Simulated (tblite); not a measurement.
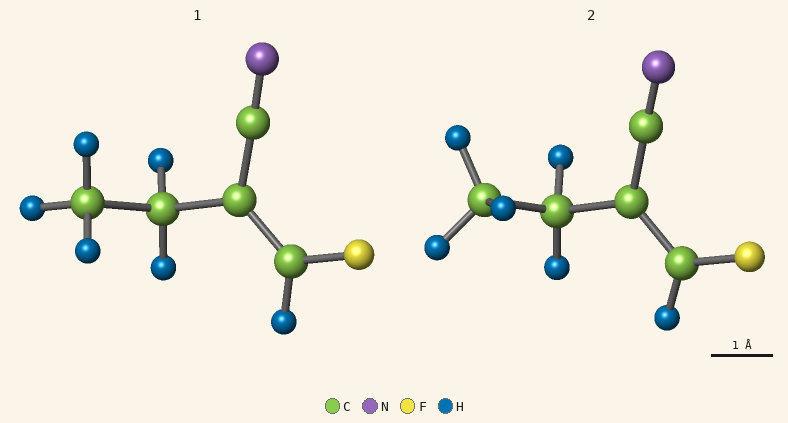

Two geometries of C5H6FN, drawn at one scale. One is the start of a relaxation, the other its converged end. Style: ball-and-stick. Shown at a tilt.

Level of theory: tblite 0.8.0, GFN2-xTB geometry optimisation, gas phase. 

Q: Which one is relaxed?

A: Structure 1 is the relaxed one. The atom that moves furthest after the best rigid fit is an H atom (0.83 Å). By element the largest moves are H 0.83 Å, N 0.34 Å, C 0.16 Å, F 0.07 Å. Among the contacts that change: C–H 1.118 → 1.088 Å, C–C 1.445 → 1.416 Å, C–F 1.363 → 1.335 Å, C–C 1.506 → 1.529 Å. Among the angles between lasting bonds that change: F–C–H 122.7° → 112.4°, C–C–H 117.3° → 124.5°, C–C–C 105.5° → 110.8°. Groups turn about C–C by about 50°. After 92 geometry steps the energy has fallen by 10.8 kcal/mol.

Time and hardware: the GFN2-xTB geometry optimisation behind this (13 atoms in its input) needed 0.43 s on one thread of Arm Neoverse V1, with a peak memory of 0.18 GiB. The host was shared with other jobs.
